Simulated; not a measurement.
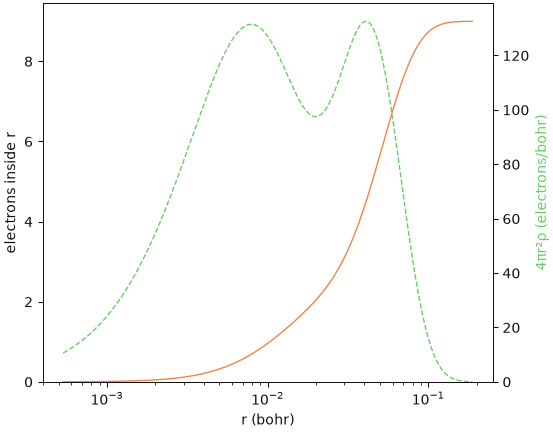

The plutonium ion Pu⁸⁵⁺ in the configuration [He] 2s2 2p5. Computed with the in-house radial solver: scalar-relativistic Kohn-Sham, PBEsol, spin-unpolarised, spherical densities, point nucleus.

```
Z 94
configuration [He] 2s2 2p5
relativity scalar-relativistic
functional pbe_sol,pbe_sol
spin unpolarised
nucleus point
c 137.035999084
```

The plot shows the number of electrons inside radius r (solid) and the radial density 4πr²ρ (dashed).

Read the plot.

The count levels off at 9 electrons. Half of them lie within 0.0410 bohr, 90 % within 0.0789 bohr and 99 % within 0.118 bohr. The radial density has a minimum at 0.0199 bohr, where the count stands at 2.0; this parts the shells that the density resolves.

The run behind this took 0.04 s of wall time on one thread (processor not recorded).
